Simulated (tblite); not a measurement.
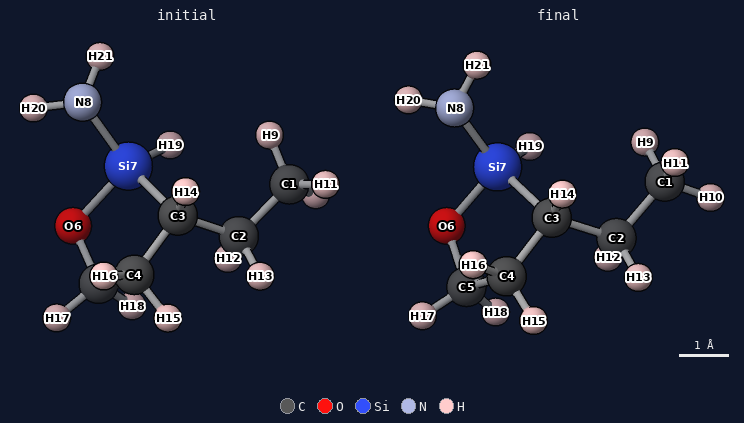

The structure of C5H13NOSi before (left) and after (right) a relaxation, at one scale.

A ball-and-stick model, seen face on.

All numbers below come from GFN2-xTB geometry optimisation, gas phase (tblite). 

> Summarise the run.

Over 92 geometry steps the energy falls by 20.5 kcal/mol. The atom that moves furthest after the best rigid fit is H10 (0.70 Å). By element the largest moves are H 0.70 Å, C 0.17 Å, Si 0.12 Å, N 0.12 Å, O 0.04 Å. Near-neighbour distances that change, for instance: O6–Si7 1.726 → 1.636 Å, N8–H20 1.066 → 1.008 Å, N8–H21 1.064 → 1.006 Å, C4–C5 1.475 → 1.527 Å. Bond angles that change, for instance: Si7–N8–H20 106.6° → 116.3°, Si7–N8–H21 109.5° → 117.9°, C5–C4–H16 115.7° → 108.1°. Among other motions, torsion angles change about C1–C2 by about 35°, Si7–N8 by about 25°.

Timing: the GFN2-xTB geometry optimisation behind this (21 atoms in its input) took 1.2 s (wall time) on one thread of Arm Neoverse N1, with a peak memory of 0.18 GiB. The host was shared with other jobs.
